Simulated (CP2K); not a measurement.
**ZnBHO: PM3**

What is the energy difference between two shapes of ZnBHO at PM3? 

Program for the calculation: CP2K 2026.2.

## 1. The molecule

The species is ZnBHO (4 atoms), meant as a singlet with charge 0. The shape comes from GFN2-xTB, which is rough for such elements, and wasn't checked as a minimum.

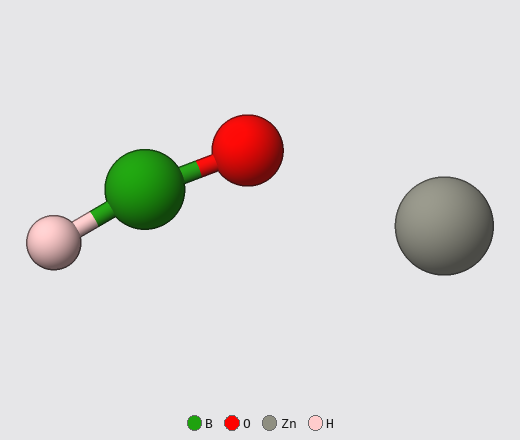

Viewed from a chosen angle; boron green, oxygen red, zinc grey, hydrogen pink.

## 2. Energy and gradient at PM3

run.inp reads:

```
&GLOBAL
   PROJECT run
   RUN_TYPE ENERGY_FORCE
   PRINT_LEVEL MEDIUM
&END GLOBAL
&FORCE_EVAL
   METHOD Quickstep
   &DFT
      &QS
         METHOD PM3
         EPS_DEFAULT 1.0E-10
         &SE
            &COULOMB
               CUTOFF [angstrom] 50
               RC_RANGE [angstrom] 0
            &END COULOMB
            &EXCHANGE
               CUTOFF [angstrom] 50
               RC_RANGE [angstrom] 0
            &END EXCHANGE
         &END SE
      &END QS
      &POISSON
         PERIODIC NONE
         POISSON_SOLVER ANALYTIC
      &END POISSON
      &SCF
         SCF_GUESS ATOMIC
         EPS_SCF 1.0E-06
         MAX_SCF 150
         ADDED_MOS 8
         &DIAGONALIZATION
            ALGORITHM STANDARD
         &END DIAGONALIZATION
         &MIXING
            METHOD DIRECT_P_MIXING
            ALPHA 0.4
         &END MIXING
         &SMEAR ON
            METHOD FERMI_DIRAC
            ELECTRONIC_TEMPERATURE [K] 300
         &END SMEAR
      &END SCF
      &PRINT
         &MOMENTS
            PERIODIC F
            REFERENCE COM
            MAX_MOMENT 1
         &END MOMENTS
         &MO ON
            ENERGIES T
            OCCUPATION_NUMBERS T
            NDIGITS 6
            &EACH
               QS_SCF 0
            &END EACH
            ADD_LAST NUMERIC
         &END MO
         &HIRSHFELD OFF
         &END HIRSHFELD
      &END PRINT
   &END DFT
   &SUBSYS
      &CELL
         ABC 10.4 9.1 11.5
         PERIODIC NONE
      &END CELL
      &COORD
         B      0.472210     0.107950     0.722120
         O     -0.179240     0.568890    -0.171800
         Zn    -1.353840    -0.173900    -2.043880
         H      1.060870    -0.502930     1.493560
      &END COORD
      &TOPOLOGY
         &CENTER_COORDINATES
         &END CENTER_COORDINATES
      &END TOPOLOGY
   &END SUBSYS
   &PRINT
      &FORCES ON
      &END FORCES
   &END PRINT
&END FORCE_EVAL
```

Started as:

```bash
OMP_NUM_THREADS=1 cp2k.psmp -i run.inp > run.out 2>&1
```

Output:

```text
CP2K| version string:                                       CP2K version 2026.2
[...]
 GLOBAL| Method name                                                        CP2K
[...]
 GLOBAL| Run type                                                   ENERGY_FORCE
[...]
 *** WARNING in qs_environment.F:2210 :: More added MOs requested than     ***
 *** available. The full set of unoccupied MOs will be used. Use           ***
 *** 'ADDED_MOS -1' to always use all available MOs and to get rid of this ***
[...]
                             - Atoms:                                          4
[...]
                             - Spherical basis functions:                     13
[...]
 Number of electrons:                                                         12
[...]
     1 P_Mix/Diag. 0.40E+00    0.0     1.47888078       -11.7855922381 -1.18E+01
[...]
    17 DIIS/Diag.  0.17E-06    0.0     0.00000022       -14.5120743278 -2.19E-12
  *** SCF run converged in    17 steps ***
  Core-core repulsion energy [eV]:                            320.09459245904810
  Core Hamiltonian energy [eV]:                              -636.72642769068341
  Two-electron integral energy [eV]:                         -156.52357971592258
  Electronic energy [eV]:                                    -714.98821754864468
  Electronic entropic energy:                                  -0.00000000000000
  Fermi energy:                                                -0.00855673794550
  Total energy [eV]:                                         -394.89362508959658
  Atomic reference energy [eV]:                               393.99080686094533
  Heat of formation [kcal/mol]:                               -20.81948459484642
[...]
 SE_DIPOLE| Moment [Debye]         -1.86317043      -0.12876122      -2.80006550
 SE_DIPOLE| Derivative [a.u.]       0.00000000       0.00000000       0.00000000
 ENERGY| Total FORCE_EVAL ( QS ) energy [hartree]            -14.512074327835158
 FORCES| Atomic forces [hartree/bohr]
 FORCES|   Atom     x               y               z               |f|
 FORCES|      1 -1.94511170E-02  4.56187254E-03 -2.83120870E-02   3.46515642E-02
 FORCES|      2  1.47971919E-02  6.92752867E-03  2.32614534E-02   2.84260928E-02
 FORCES|      3 -6.18711086E-03 -5.47401330E-03 -1.01170807E-02   1.30614120E-02
 FORCES|      4  1.08410360E-02 -6.01538792E-03  1.51677143E-02   1.95901126E-02
 FORCES| Sum     1.38777878E-16 -1.11022302E-16 -5.55111512E-17
 FORCES| Total atomic force                                       1.86190061E-16
[...]
```

Run time: 1 s. Hardware: 1 thread of Intel Xeon Platinum 8259CL at 2.50GHz (Skylake/Cascade Lake), shared host; peak memory 0.19 GiB.

## 3. The distorted shape, same level

run.inp reads:

```
&GLOBAL
 PROJECT run
 RUN_TYPE ENERGY_FORCE
 PRINT_LEVEL MEDIUM
&END GLOBAL

&FORCE_EVAL
 METHOD QS
 &DFT
  &QS
   METHOD PM3
   EPS_DEFAULT 1.0E-10
   &SE
    &COULOMB
     CUTOFF [angstrom] 50
     RC_RANGE [angstrom] 0
    &END COULOMB
    &EXCHANGE
     CUTOFF [angstrom] 50
     RC_RANGE [angstrom] 0
    &END EXCHANGE
   &END SE
  &END QS
  &POISSON
   PERIODIC NONE
   POISSON_SOLVER ANALYTIC
  &END POISSON
  &SCF
   SCF_GUESS ATOMIC
   EPS_SCF 1.0E-06
   MAX_SCF 150
   ADDED_MOS 8
   &DIAGONALIZATION
    ALGORITHM STANDARD
   &END DIAGONALIZATION
   &MIXING
    METHOD DIRECT_P_MIXING
    ALPHA 0.4
   &END MIXING
   &SMEAR ON
    METHOD FERMI_DIRAC
    ELECTRONIC_TEMPERATURE [K] 300
   &END SMEAR
  &END SCF
  &PRINT
   &MOMENTS
    PERIODIC F
    REFERENCE COM
    MAX_MOMENT 1
   &END MOMENTS
   &MO ON
    ENERGIES T
    OCCUPATION_NUMBERS T
    NDIGITS 6
    &EACH
     QS_SCF 0
    &END EACH
    ADD_LAST NUMERIC
   &END MO
   &HIRSHFELD OFF
   &END HIRSHFELD
  &END PRINT
 &END DFT
 &SUBSYS
  &CELL
   ABC 10.6 9.3 11.8
   PERIODIC NONE
  &END CELL
  &COORD
   B      0.395764     0.100531     0.682410
   O     -0.372340     0.731387    -0.205362
   Zn    -1.341858    -0.091137    -2.233474
   H      1.210106    -0.581535     1.527041
  &END COORD
  &TOPOLOGY
   &CENTER_COORDINATES
   &END CENTER_COORDINATES
  &END TOPOLOGY
 &END SUBSYS
 &PRINT
  &FORCES ON
  &END FORCES
 &END PRINT
&END FORCE_EVAL
```

Started as:

```bash
OMP_NUM_THREADS=1 cp2k.psmp -i run.inp > run.out 2>&1
```

Output:

```text
CP2K| version string:                                       CP2K version 2026.2
[...]
 GLOBAL| Method name                                                        CP2K
[...]
 GLOBAL| Run type                                                   ENERGY_FORCE
[...]
 *** WARNING in qs_environment.F:2210 :: More added MOs requested than     ***
 *** available. The full set of unoccupied MOs will be used. Use           ***
 *** 'ADDED_MOS -1' to always use all available MOs and to get rid of this ***
[...]
                             - Atoms:                                          4
[...]
                             - Spherical basis functions:                     13
[...]
 Number of electrons:                                                         12
[...]
     1 P_Mix/Diag. 0.40E+00    0.0     1.48159920       -11.9916198250 -1.20E+01
[...]
    17 DIIS/Diag.  0.15E-06    0.0     0.00000032       -14.4761430594 -4.13E-11
  *** SCF run converged in    17 steps ***
  Core-core repulsion energy [eV]:                            298.80901361689524
  Core Hamiltonian energy [eV]:                              -636.50966268966647
  Two-electron integral energy [eV]:                         -112.43047295731814
  Electronic energy [eV]:                                    -692.72489916832558
  Electronic entropic energy:                                  -0.00000000000000
  Fermi energy:                                                -0.02433264588602
  Total energy [eV]:                                         -393.91588555143034
  Atomic reference energy [eV]:                               393.99080686094533
  Heat of formation [kcal/mol]:                                 1.72772657858665
[...]
 SE_DIPOLE| Moment [Debye]         -2.29496670       0.58127476      -3.46437831
 SE_DIPOLE| Derivative [a.u.]       0.00000000       0.00000000       0.00000000
 ENERGY| Total FORCE_EVAL ( QS ) energy [hartree]            -14.476143059388194
 FORCES| Atomic forces [hartree/bohr]
 FORCES|   Atom     x               y               z               |f|
 FORCES|      1 -7.35268365E-02  5.46538176E-02 -9.38233821E-02   1.31133758E-01
 FORCES|      2  1.06689761E-01 -7.75598690E-02  1.30019710E-01   1.85211672E-01
 FORCES|      3 -1.61913117E-03 -4.27267324E-03 -4.97929477E-03   6.75800997E-03
 FORCES|      4 -3.15437930E-02  2.71787246E-02 -3.12170335E-02   5.20403414E-02
 FORCES| Sum     5.55111512E-17 -2.77555756E-17  1.66533454E-16
 FORCES| Total atomic force                                       1.77722399E-16
[...]
```

Wall time 1 s (1 thread of Intel Xeon Platinum 8259CL at 2.50GHz (Skylake/Cascade Lake), shared host); peak memory 0.19 GiB.

## 4. Summary of results

At PM3:

| quantity | value |
| --- | --- |
| first shape: total energy | -14.51207 Eh |
| first shape: dipole moment | 3.37 D |
| first shape: HOMO energy | -7.77 eV |
| first shape: LUMO energy | 0.68 eV |
| first shape: HOMO–LUMO gap | 8.45 eV |
| first shape: heat of formation at this unrelaxed shape | -20.8 kcal/mol |
| first shape: largest force on an atom | 1.782 eV/Å |
| distorted shape: total energy | -14.47614 Eh |
| distorted shape: dipole moment | 4.20 D |
| distorted shape: HOMO energy | -7.63 eV |
| distorted shape: LUMO energy | 0.25 eV |
| distorted shape: HOMO–LUMO gap | 7.89 eV |
| distorted shape: heat of formation at this unrelaxed shape | 1.7 kcal/mol |
| distorted shape: largest force on an atom | 9.524 eV/Å |
| energy change with the atoms displaced | 0.978 eV |

With the atoms displaced the energy rises by 0.98 eV (22.5 kcal/mol). The first shape isn't relaxed at this level, so the change isn't measured from a minimum. The largest force (first shape) is 1.78 eV/Å: the shape isn't a stationary point for this species at this level.
